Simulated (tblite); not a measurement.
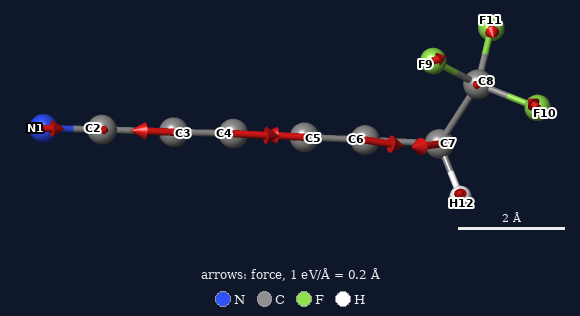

Starting geometry of C7HF3N (multiplicity 2) with the computed forces as red arrows. A ball-and-stick model, seen at a tilt.

These are results of GFN2-xTB geometry optimisation, gas phase (tblite 0.8.0), not measurements. 

Is this structure relaxed? If not, where do the atoms go?

Answer. It isn't relaxed: the largest force vector, on C4, is 4.68 eV/Å. The final displacements have little in common with the starting forces (cosine between the two patterns 0.28). The energy falls by 136.9 kJ/mol in 83 geometry steps. The atom that moves furthest after the best rigid fit is H12 (0.55 Å). Largest moves by element: H 0.55 Å, F 0.53 Å, C 0.42 Å, N 0.22 Å. Among the contacts that change: C6–C7 1.473 → 1.331 Å, C4–C5 1.421 → 1.317 Å, C2–C3 1.432 → 1.345 Å, C8–F9 1.378 → 1.337 Å. Among the angles between lasting bonds that change: C6–C7–C8 106.2° → 122.0°, C6–C7–H12 108.4° → 122.3°, C7–C8–F9 106.7° → 113.4°. Cost: 0.54 s on 1 thread of Arm Neoverse V1 (shared host).
